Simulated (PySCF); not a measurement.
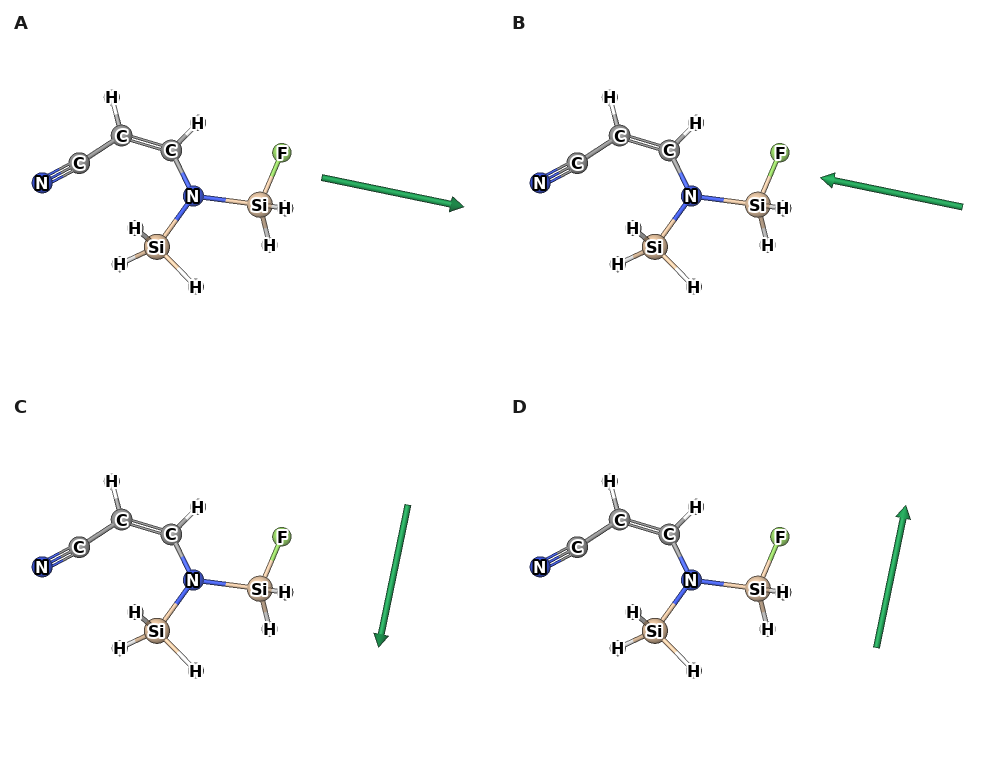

The same molecule four times, each with an arrow. Computed geometry: GFN2-xTB optimisation. No frequency run is at hand to confirm it as a minimum. Properties computed with PBE0/pcSseg-1, gas phase (PySCF 2.14.0).

> Which arrow points along the dipole moment, from the negative to the positive end?

A. The dipole moment is 3.85 D.

The geometry is semi-empirical. Around Si such bond lengths and angles can be off by a tenth of an ångström or more and by several degrees, and values that hang on the shape move with them.

Timing: the PBE0/pcSseg-1 NMR shielding run behind this (15 atoms in its input) took 39 s on one thread of Intel Xeon Platinum 8375C, with a peak memory of 0.88 GiB. The host was shared with other jobs, which can slow a run.
